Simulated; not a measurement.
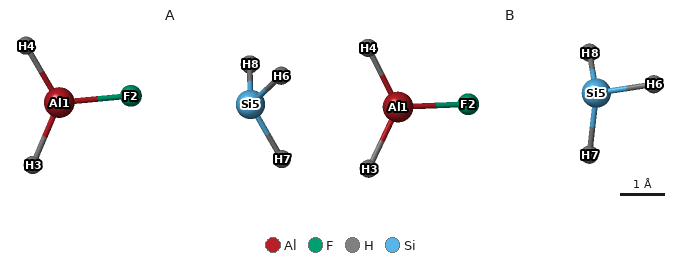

Two geometries of AlSiH5F (multiplicity 2), drawn at one scale. One is the start of a relaxation, the other its converged end. A ball-and-stick model, seen at a tilt.

Theory: UKS B3LYP/def2-SVP. (collinear spin; force threshold 0.03 eV/Å; at most 50 steps)

Question: Which geometry has the lower energy?

Answer: Structure B is the relaxed one. The run was meant to prepare an end point of a later path (reaction) calculation, from a guessed geometry; whether the relaxed structure still is that end point isn't judged here. The energy falls by 9.80 kJ/mol in 12 accepted moves (13 points after the start). Largest force component: 0.39 eV/Å at the start, 0.025 eV/Å at the end. The line search rejected the trial step at point 2 of the run, counted from 0. The largest move after the best rigid fit is that of H6, 0.82 Å. By element the largest moves are H 0.82 Å, Si 0.37 Å, F 0.30 Å, Al 0.14 Å. Near-neighbour distances that change, for instance: Al1–F2 1.685 → 1.676 Å, Si5–H7 1.500 → 1.491 Å. Bond angles that change, for instance: H7–Si5–H8 109.3° → 111.6°.

Limits of the set-up: the start holds two separate molecules, 2.8 Å apart at their closest, whose relative position is a soft coordinate and is computed without a dispersion correction.

A run of the B3LYP/def2-SVP relaxation behind this (8 atoms in its input) needed 28 s of wall time on 2 threads of Arm Neoverse V1, with a peak memory of 0.18 GiB. The command was `dft run input.yaml --threads 2 --pin off --max-ram 3072MiB --backend cpu --events-out ev --progress --plain --runs-dir out`. The host was shared, and the program was a development build.
